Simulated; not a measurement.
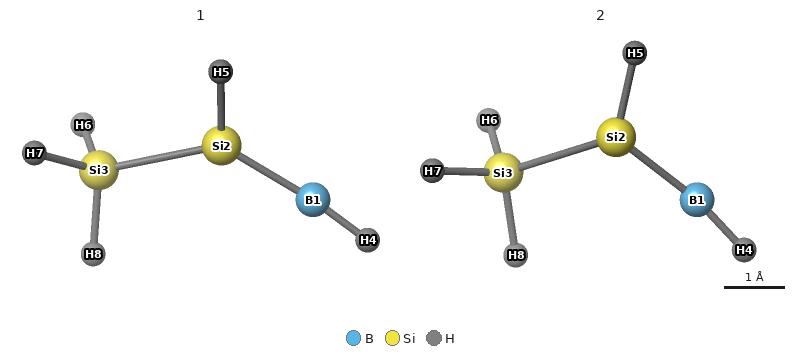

Two geometries of BSi₂H₅, drawn at one scale. One is the start of a relaxation, the other its converged end. A ball-and-stick model, seen at a tilt.

These are results of an electronic-structure code, RKS PBE0-D4/def2-TZVP, not measurements. Settings: force threshold 0.005 eV/Å; at most 200 steps.

### Which one is relaxed?

Structure 2 is the relaxed one. Over 17 accepted moves (21 points after the start) the energy falls by 2.72 kcal/mol. Largest force component: 0.53 eV/Å at the start, 0.004 eV/Å at the end. The line search rejected the trial steps at points 5, 8, 10, 12 of the run, counted from 0. The largest move after the best rigid fit is that of H4, 0.45 Å. Largest moves by element: H 0.45 Å, Si 0.37 Å, B 0.27 Å. Near-neighbour distances that change, for instance: B1–H4 1.154 → 1.183 Å, Si2–Si3 2.293 → 2.320 Å, B1–Si2 1.815 → 1.833 Å, Si3–H6 1.469 → 1.487 Å. Bond angles that change, for instance: B1–Si2–Si3 128.9° → 107.4°, Si3–Si2–H5 110.3° → 121.2°, Si2–B1–H4 173.6° → 167.3°. Cost: 45 s on 2 threads of AMD EPYC 7R32, on a shared host.
